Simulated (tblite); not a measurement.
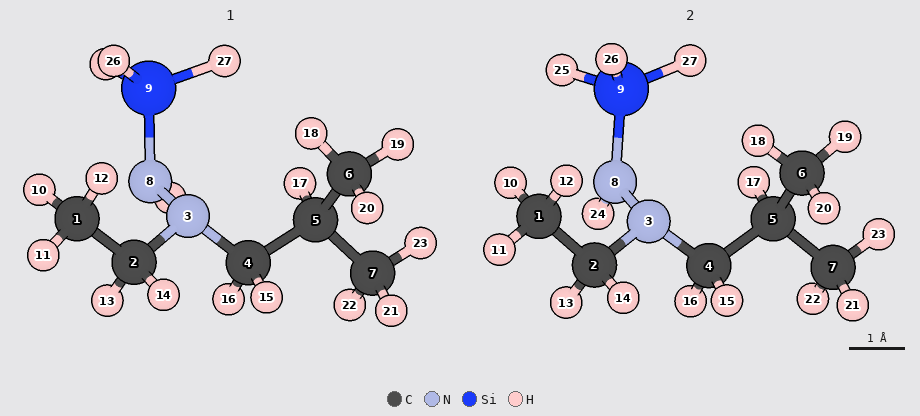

Two geometries of C6H18N2Si, drawn at one scale. One is the start of a relaxation, the other its converged end. The picture is a ball-and-stick view, seen at a tilt.

Theory: GFN2-xTB geometry optimisation, gas phase in tblite. 

Which one is relaxed?

Structure 2 is the relaxed one. The largest moves after the best rigid fit, 0.70 Å, are those of H24 and H26. By element the largest moves are H 0.70 Å, Si 0.24 Å, C 0.15 Å, N 0.14 Å. Among the contacts that change: N3–N8 1.482 → 1.406 Å, Si9–H26 1.492 → 1.460 Å, N3–C4 1.485 → 1.455 Å, C2–H13 1.082 → 1.106 Å. Bond angles that change, for instance: Si9–N8–H24 108.3° → 121.9°, N3–N8–Si9 115.4° → 122.8°, N8–Si9–H27 108.6° → 115.9°. The energy falls by 9.71 kcal/mol in 140 geometry steps. Cost: 1.4 s on 1 thread of Arm Neoverse V1 (shared host).
